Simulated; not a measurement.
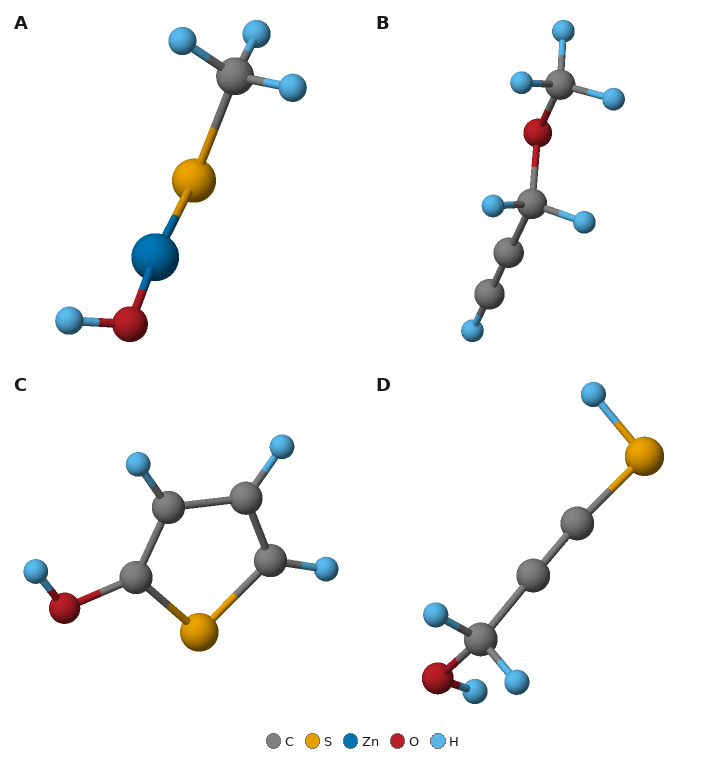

```sh
dft run in.yaml --threads 2 --pin off --events-out ev --progress --plain --max-ram 4352MiB
```

```yaml
crystal:
  periodic: [false, false, false]
  atoms:
    - {symbol: O, position_ang: [-0.728165, -2.001036, -0.194333]}
    - {symbol: C, position_ang: [0.445537, -1.219452, -0.268740]}
    - {symbol: C, position_ang: [0.231771, 0.199507, -0.040531]}
    - {symbol: C, position_ang: [0.027702, 1.376915, 0.133443]}
    - {symbol: S, position_ang: [-0.249109, 3.025705, 0.241926]}
    - {symbol: H, position_ang: [-1.404715, -1.571303, -0.724732]}
    - {symbol: H, position_ang: [1.124654, -1.617186, 0.490272]}
    - {symbol: H, position_ang: [0.946613, -1.342441, -1.239776]}
    - {symbol: H, position_ang: [-0.305786, 3.102989, 1.585272]}
basis:
  gaussian: {orbitals: def2-TZVPP}
hamiltonian: {xc: {name: revPBE}, dispersion: d4}
output: {orbitals: {seedname: orbitals}}
```

Question: Which picture belongs to the input above?

Answer: D. The file holds C3H4OS, `OCC#CS`.

Time and hardware: 4 timed runs behind this (inputs of 8 to 11 atoms) took 2.8 to 43 s of wall time each, on 2 to 4 threads of various Arm Neoverse and Intel Xeon processors. The hosts were shared, and the program was a development build.
